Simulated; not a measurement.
Run report: MgO2, single-point calculation

- system: MgO2 (I4/mcm, 6 atoms in the cell)
- method: DFT PBEsol, scalar-relativistic, plane waves, PAW, no spin polarisation

The structure was built on a prototype by a generator; it need not be a known phase.

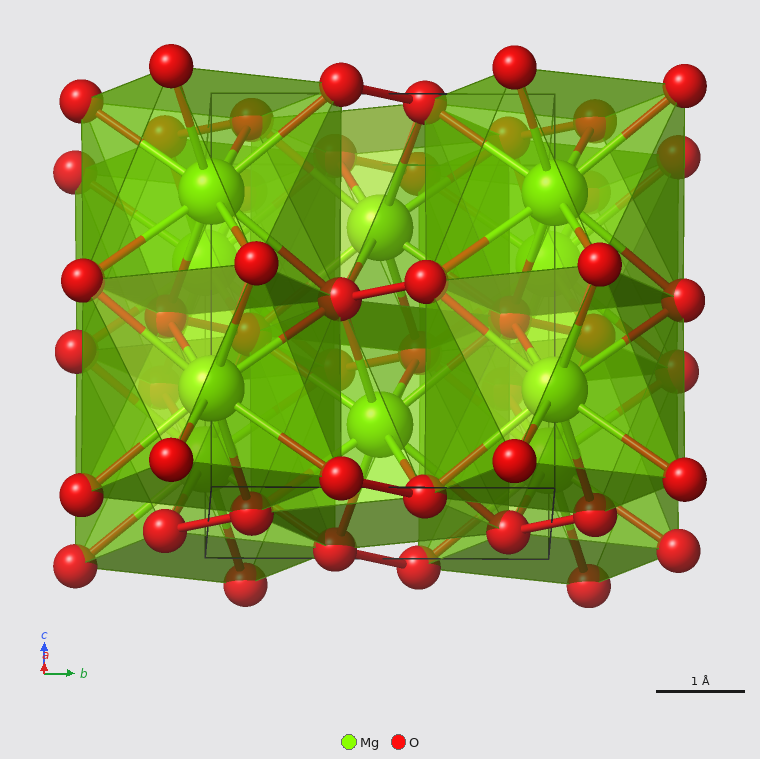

Fig. 1: The input geometry (polyhedral view of the cell 2 times as large as that of the calculation, set on its symmetry axes, seen at an oblique angle; polyhedra are completed across the faces of the cell).

Input file:
```yaml
crystal:
  lattice:
    - [-1.9590060941, 1.9590060941, 2.2952204001]
    - [1.9590060941, -1.9590060941, 2.2952204001]
    - [1.9590060941, 1.9590060941, -2.2952204001]
  atoms:
    - { symbol: Mg, position: [0.25, 0.25, 0.0] }
    - { symbol: Mg, position: [0.75, 0.75, 0.0] }
    - { symbol: O, position: [0.1240655843, 0.6240655843, 0.7481311687] }
    - { symbol: O, position: [0.6240655843, 0.8759344157, 0.5] }
    - { symbol: O, position: [0.8759344157, 0.3759344157, 0.2518688313] }
    - { symbol: O, position: [0.3759344157, 0.1240655843, 0.5] }
basis:
  ecutwfc: 420
kpoints:
  mp_grid: { grid: [8, 8, 8] }
  band_path:
    path:
      - [[0.0, 0.0, 0.0], [0.0, 0.0, 0.5], [0.25, 0.25, 0.25], [0.0, 0.5, 0.0], [0.0, 0.0, 0.0], [0.5, 0.5, -0.5], [0.43212216, 0.56787784, -0.43212216]]
      - [[-0.43212216, 0.43212216, 0.43212216], [0.0, 0.0, 0.0]]
      - [[0.0, 0.0, 0.5], [-0.36424432, 0.36424432, 0.5]]
      - [[0.5, 0.5, -0.36424432], [0.5, 0.5, -0.5]]
    npoints: 12
hamiltonian:
  xc: pbesol
scf:
  occupations: { method: gaussian, width: 0.02 }
  n_extra_bands: 6
output:
  forces: true
  stress: true
  eigenvalues: true
```

Launch command:
```bash
dft run input.yaml --threads 2 --pin off --max-ram 5120MiB --backend cpu --events-out ev --progress --plain --runs-dir out
```

Output:
```
scf.n_extra_bands = 6 over 22 filled bands (N_el = 44.0): the run solves 28 bands
Engine: dft, aarch64-unknown-linux-gnu
Pseudopotentials: kind: paw
Pseudopotential: Mg, paw, valence charge 10, recommended cutoff 420 eV (normal), Mg.paw
Pseudopotential: O, paw, valence charge 6, recommended cutoff 420 eV (normal), O.paw
Functional definition: PBEsol
  exchange = pbesol_x
  correlation = pbesol_c
Crystal: 6 atoms, lattice volume = 35.234 Å³
Basis set: ecut = 420 eV, 659 PW (Γ), exchange–correlation on 50×50×50 points (8 copies of the dense FFT grid, shifted against one another)
Bands: 28, of which v1, the nominal top of the filled ones, is band 22 counted from 1 (21 counted from 0)
Symmetry: 16 space group operations
Space group: I4/mcm (ITA 140), of the structure as read, at distance tolerance 3.3e-5 Å
k-points: 59 of 512
Non-local potential: Mg, projectors of the file, l = 0: 3, l = 1: 2, l = 2: 1
Non-local potential: O, projectors of the file, l = 0: 2, l = 1: 2, l = 2: 1
PAW form: soft (Blöchl's): semilocal exchange-correlation on the pseudo side does not see the compensation charge
PAW frozen core: Mg, regenerated for the run's functional, and the local potential with it (the file was generated under x = pbe(κ = 0.804, μ = 0.2195149727645171), c = pbe(β = 0.06672455060314922))
PAW frozen core: O, regenerated for the run's functional, and the local potential with it (the file was generated under x = pbe(κ = 0.804, μ = 0.2195149727645171), c = pbe(β = 0.06672455060314922))
PAW one-centre angular grid: Mg, 110 points (default); XC on 64 Gauss nodes
PAW one-centre angular grid: O, 110 points (default); XC on 64 Gauss nodes
Initial density: superposition of atomic densities (neutral atoms: chi_scale 0, normalization atom), corrected by the library's trained network
Initial wavefunctions: pseudopotential atomic-orbital guess
Functional: x = pbesol(κ = 0.804, μ = 0.12345679012345678), c = pbesol(β = 0.046)
SCF iter   1: F=—  HF=-6061.893244 eV  |F-HF|=—  |Δ(HF+E_count)|=         —  Δρ=2.69e-2  dr2=1.42e-1  ethr=1.77e-3  ⟨swp⟩=6.1  Hψ=7658  notcnv=0
preconditioner: auto → none  [insulator: Δε(μ)=4.037 eV  Ē_g=20.041 eV  σ=0.020 eV  W_gap=1.00  n_scr=14 (ndim 8)  ℏωp=33.1 eV  f_vac=0.000  D(μ)=0.00/eV (n_scr^D=0)  ε∞_Penn≈3.7]
SCF iter   2: F=—  HF=-6061.845061 eV  |F-HF|=—  |Δ(HF+E_count)|=   4.82e-2  Δρ=6.03e-3  dr2=5.71e-3  ethr=3.23e-4  ⟨swp⟩=2.0  Hψ=2758  notcnv=0  defer=95
SCF iter   3: F=—  HF=-6061.843789 eV  |F-HF|=—  |Δ(HF+E_count)|=   1.27e-3  Δρ=1.59e-3  dr2=3.23e-4  ethr=1.30e-5  ⟨swp⟩=2.1  Hψ=2475  notcnv=0  defer=95
SCF iter   4: F=—  HF=-6061.843821 eV  |F-HF|=—  |Δ(HF+E_count)|=   3.19e-5  Δρ=1.36e-4  dr2=2.02e-6  ethr=7.33e-7  ⟨swp⟩=2.8  Hψ=2875  notcnv=0  defer=95
SCF iter   5: F=—  HF=-6061.843832 eV  |F-HF|=—  |Δ(HF+E_count)|=   1.14e-5  Δρ=2.65e-5  dr2=6.50e-8  ethr=4.59e-9  ⟨swp⟩=2.4  Hψ=2678  notcnv=0  defer=95
SCF iter   6: F=-6061.843832 eV  HF=-6061.843832 eV  |F-HF|=5.72e-10  |Δ(HF+E_count)|=   6.57e-8  Δρ=3.81e-6  dr2=1.98e-9  ethr=1.48e-10  ⟨swp⟩=7.1  Hψ=6990  notcnv=0
SCF 1 converged in 6 iterations: F = -6061.843832 eV  dr2 = 1.98e-9
  greatest PAW one-centre occupation: 1.001 electrons in one spin orbital (limit 2), on the Mg atom at site 1 (counted from 0), in its partial waves of l = 1
NSCF: frozen V_eff on 112 k-points
SCF converged after 6 iterations
Free energy (F): -6061.843832 eV
Harris-Foulkes:  -6061.843832 eV  (|F-HF|=5.72e-10)
Internal energy: -6061.843832 eV  (E = F + TS)
E sigma→0 (E₀):  -6061.843832 eV
Fermi energy:    18.222288 eV
--- Per-component energies (eV) ---
  E_band       = -360.507972
  E_kinetic    = 897.906861
  E_local      = -3082.813307  (includes V_loc(G=0)·N_el)
  E_nonlocal   = 389.730586
  E_hartree    = 1045.337040
  E_xc         = -363.171348
  E_vxc        = -467.786699  (∫ρ·V_xc dr)
  E_paw        = -1169.771238  (= ΣΔE_a)
  E_vpaw       = -188.229227  (= ΣTr[D̂ρ^β])
  E_aug_tail   = 0.009652  (compensation charges beyond the density's cutoff)
  E_ewald      = -3779.330954
  E_core_change = 0.258876  (= ΣΔE_core)
  E_smearing   = -0.000000  (= −TS)
  E_closure    = 0.000000  (closes the sum)
  Σ components = -6061.843832   (vs F -6061.843832, Δ=0.00e0)
--- Forces (eV/Å), atoms counted from 1 ---
  atom   1  Mg     0.00000000     0.00000000     0.00000000
  atom   2  Mg     0.00000000     0.00000000     0.00000000
  atom   3  O      0.00132130     0.00132130     0.00000000
  atom   4  O     -0.00132130     0.00132130     0.00000000
  atom   5  O     -0.00132130    -0.00132130     0.00000000
  atom   6  O      0.00132130    -0.00132130     0.00000000
  max |Σ_I F_I| component: 1.95e-18 eV/Å
--- Stress (GPa, compression-positive) ---
      130.018620       0.000000       0.000000
        0.000000     130.018620      -0.000000
        0.000000      -0.000000     130.049189
  P = ⅓ Tr σ = 130.0288 GPa (1300.288 kbar)
--- Band table (eV; the first three rows and the last of 59) ---
  k-point 0: bands = ["-57.6306", "-57.5389", "-24.9090", "-24.5428", "-24.5428", "-24.5289", "-24.5289", "-24.4249", "-10.5040", "-6.9163", "-0.6079", "-0.6079", "6.5599", "6.7368", "7.7480", "8.3416", "8.3416", "10.3344", "11.1807", "11.9474", "11.9474", "15.5589", "21.8175", "21.8175", "24.9902", "27.9438", "29.9851", "30.6547"]
  k-point 1: bands = ["-57.6291", "-57.5401", "-24.9140", "-24.5525", "-24.5453", "-24.5283", "-24.5269", "-24.4233", "-10.3349", "-7.0974", "-0.6384", "-0.5724", "5.4862", "6.7362", "7.4628", "8.2879", "9.8592", "10.7950", "11.1994", "11.8299", "12.4216", "15.2049", "21.1173", "21.7792", "25.2609", "27.9087", "29.5257", "30.4773"]
  k-point 2: bands = ["-57.6256", "-57.5430", "-24.9262", "-24.6089", "-24.5514", "-24.5218", "-24.4934", "-24.4196", "-9.8816", "-7.4801", "-0.9920", "-0.7105", "5.1910", "6.9222", "6.9308", "8.3273", "11.1183", "11.3134", "11.5542", "11.8302", "13.3545", "14.3517", "20.2749", "21.6742", "25.9413", "27.4793", "29.2106", "30.3203"]
  k-point 58: bands = ["-57.6110", "-57.5556", "-24.9901", "-24.6507", "-24.6507", "-24.4540", "-24.4540", "-24.4050", "-8.7191", "-8.1193", "-1.3731", "-1.3731", "4.4934", "7.6956", "7.9706", "8.6057", "8.7621", "8.7621", "11.7526", "14.4040", "14.4040", "16.1698", "21.5751", "21.5751", "28.4421", "29.0749", "29.8060", "30.1363"]
```

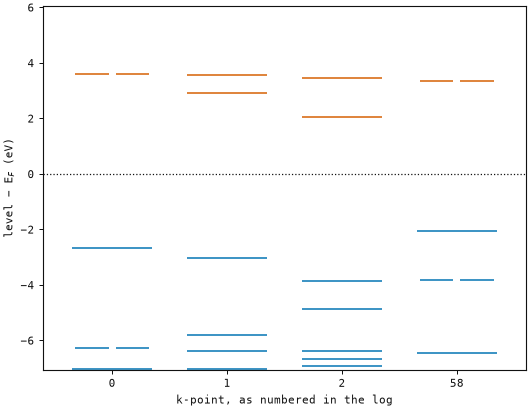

Fig. 2: Kohn–Sham levels near the Fermi level (dotted) at the few k-points that the log prints; levels within 0.02 eV of each other stand side by side. Among these points the highest filled and lowest empty levels are 4.11 eV apart, which is the gap on the mesh.

Results in brief:

- outcome: converged
- space group (tolerance 0.01 Å): I4/mcm (140)
- electrons treated: 44
- free energy: −6061.8438 eV
- Fermi energy: 18.222 eV
- gap on the k-point mesh: 4.11 eV
- gap on the band path: 4.09 eV
- pressure: 130.03 GPa
- largest force (length of the vector): 0.002 eV/Å
- hardware: 2 threads of Arm Neoverse V1, 24 GiB of memory available, shared host
- wall time: 3.1 s (CPU time 5.8 s)
- peak memory: 0.32 GiB

Remarks:

The cell is under a pressure of 130 GPa at this level, so it is not at its equilibrium volume.
